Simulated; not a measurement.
# Run report: Zr8CN4O, single-point calculation

System: Zr8CN4O (slab, 14 atoms in the cell).
Method: DFT, PBE, dispersion d3bj, plane waves, PAW, PAW set soft_1.

Figures and captions count atoms from 1; the log counts them from 0 in places.

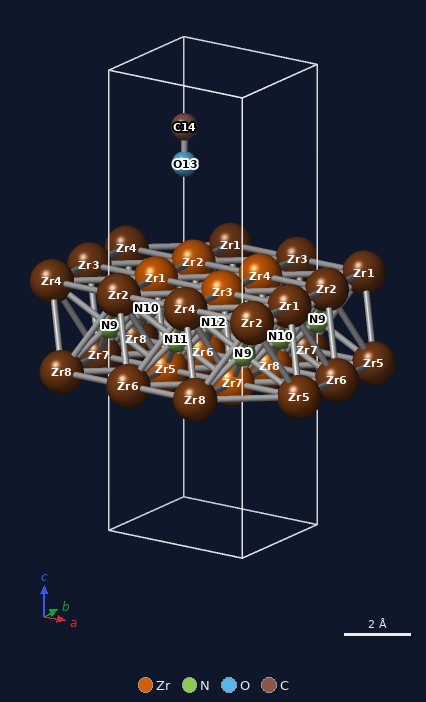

The structure (ball-and-stick view of the cell of the calculation, with the vacuum cut short, seen slightly off an axis; neighbours outside the cell are drawn fainter; atoms are numbered from 1 in the order of the input).

**Input**
```yaml
crystal:
  lattice:
    - [6.4348066837, 0.0, 0.0]
    - [-3.2174033418, 5.5727060565, 0.0]
    - [0.0, 0.0, 21.245502716]
  atoms:
    - { symbol: Zr, position: [0.1666666667, 0.3333333333, 0.3057354209] }
    - { symbol: Zr, position: [0.1666666667, 0.8333333333, 0.3057354209] }
    - { symbol: Zr, position: [0.6666666667, 0.3333333333, 0.3057354209] }
    - { symbol: Zr, position: [0.6666666667, 0.8333333333, 0.3057354209] }
    - { symbol: Zr, position: [0.3333333333, 0.1666666667, 0.1882751401] }
    - { symbol: Zr, position: [0.3333333333, 0.6666666667, 0.1882751401] }
    - { symbol: Zr, position: [0.8333333333, 0.1666666667, 0.1882751401] }
    - { symbol: Zr, position: [0.8333333333, 0.6666666667, 0.1882751401] }
    - { symbol: "N", position: [0.0, 0.0, 0.2470052805] }
    - { symbol: "N", position: [0.0, 0.5, 0.2470052805] }
    - { symbol: "N", position: [0.5, 0.0, 0.2470052805] }
    - { symbol: "N", position: [0.5, 0.5, 0.2470052805] }
    - { symbol: O, position: [0.3333333333, 0.4166666667, 0.475183047] }
    - { symbol: C, position: [0.3333333333, 0.4166666667, 0.5293121498] }
basis:
  ecutwfc: "30 meV"
kpoints:
  mp_grid: { grid: [6, 6, 1] }
hamiltonian:
  xc: pbe
  pseudopotentials: { kind: paw, paw: { folder: soft_1 } }
  dispersion: d3bj
scf:
  occupations: { method: gaussian, width: 0.1 }
  max_iter: 80
output:
  forces: true
  eigenvalues: true
efield:
  axis: 3
  dipole_correction: true
  ramp_width: 0.04
```

Hardware: 1 thread of Arm Neoverse N1, 98 GiB of memory available, shared host.

Launched with:
```bash
dft run input.yaml --threads 1 --pin off --max-ram 3072MiB --backend cpu --events-out ev --progress --plain --runs-dir out
```

**The program's output**
```
Error: inconsistent input (basis.ecutwfc, kpoints): the smallest per-k basis holds n_pw = 0 plane waves (k-point 1, counted from 0 among those solved) but the deck needs at least 64 band(s) per channel, and no run solves more bands than the smallest per-k basis has plane waves; raise basis.ecutwfc until the smallest per-k basis, which caps the automatic band count, holds at least 64 plane waves
```

**Outcome**

- outcome: refused by the program

**What went wrong**

A setting was made wrong on purpose: a cutoff in the wrong unit (`basis.ecutwfc`). The program refused the input: “inconsistent input (basis.ecutwfc, kpoints): the smallest per-k basis holds n_pw = 0 plane waves (k-point 1, counted from 0 among those solved) but the deck needs at least 64 band(s) per channel, and no run solves more bands than the smallest per-k basis has plane waves …”

Timing: the run behind this (14 atoms in its input) lasted 0.11 s of wall time on one thread of Arm Neoverse N1. The machine was shared, and the program was a development build.
